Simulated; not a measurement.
# Cd₂SeS: zone-centre modes as displacements

Cd₂SeS in the tetragonal space group P4̄m2, with a = 4.284 Å and c = 6.058 Å. The arrows show how the atoms move in one of the vibrations at the zone centre; half a period later all arrows turn round. Modes computed with PBE by linear response (a plane-wave cutoff of 420 eV and 6 × 6 × 4 k-points).

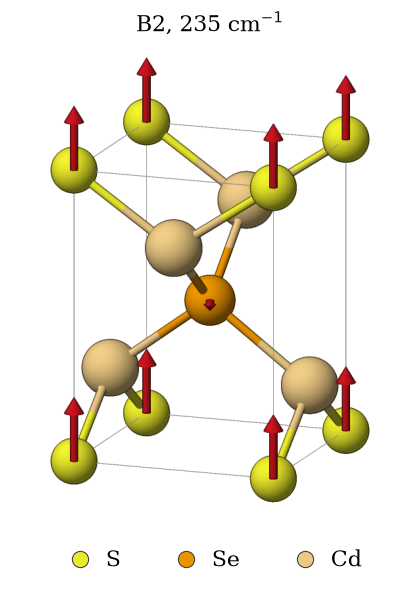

The B2 mode at 235 cm⁻¹: S has 89 % of the kinetic energy. It absorbs infrared light. The electric field that a polar vibration sets up near the zone centre splits off a longitudinal mode at a higher frequency, which isn't drawn here.

The structure was drawn up for calculations; no measured crystal of this kind stands behind it.

Cost of the run (DFPT phonons, PBE, Cd2SeS, 4 atoms, k-mesh 6×6×4, cutoff 420 eV): 77 s of wall time on 4 threads of AMD EPYC 9R14 (Zen 4), shared host.
